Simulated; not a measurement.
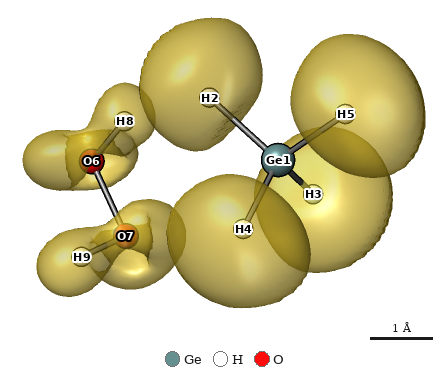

Figure 1: GeH4···H2O2 (SMILES [GeH4].OO). Isosurface of the ELF at 0.8 (yellow), seen at an oblique angle. Core shells and regions of very low density are left out.

Geometry: PBE0-D4/def2-TZVP.

All numbers below come from an electronic-structure code, RKS PBE0-D4/def2-TZVPPD.

```xyz
9

Ge   -0.1203    0.1138   -1.4629
H     0.1597    1.2425   -0.4497
H    -1.4585   -0.5515   -1.1362
H     1.0247   -0.9028   -1.4162
H    -0.1787    0.7562   -2.8574
O    -0.1853    0.3704    2.2640
O     0.0143   -0.8842    1.6219
H    -0.1547    0.9721    1.5062
H     0.8989   -1.1165    1.9302
```

Question: Where are the electrons localised?

Answer: The surface consists of four regions around hydrogen nuclei and two joined regions spread over several atoms (H, O), in which their bonds and any lone pairs are merged.

Values along some short contacts:
H2···H8 (2.00 Å): the ELF dips to about 0.05 between them. O–O (1.42 Å): the ELF peaks at about 0.75 between the atoms, as expected for a covalent bond.

Time and hardware: the PBE0-D4/def2-TZVPPD run behind this (9 atoms in its input) needed 1.8 s (wall time) on 4 threads of Intel Xeon Platinum 8488C. Command: `dft run in.yaml --threads 4 --pin off --events-out ev --progress --plain --max-ram 9574MiB`. The host was shared, and the program was a development build.
